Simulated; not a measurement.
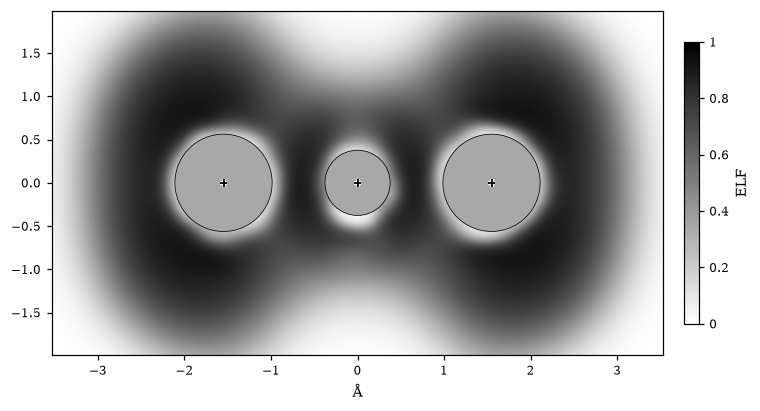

The electron localisation function on a plane through atoms (crosses mark nuclei in the plane; grey discs cover the cores).

Computed with RKS PBE0-D4/def2-TZVPPD.

Candidates:
A. CS2
B. HO5Ru (charge −1)
C. C4H4O···H2Se

**Which candidate gave the map?**

Candidate A: CS2 on a plane that holds the molecular axis, which holds S and C. C–S (1.55 Å): the ELF peaks at about 0.85 between the atoms: a covalent bond.

Run times: 3 timed runs behind this (PBE0-D4/def2-TZVPPD) needed 1.4 to 8 s of wall time each, on 2 threads of AMD EPYC 7R13, plus one NVIDIA H100 GPU for one of the runs. Shared hosts and GPUs; development build.
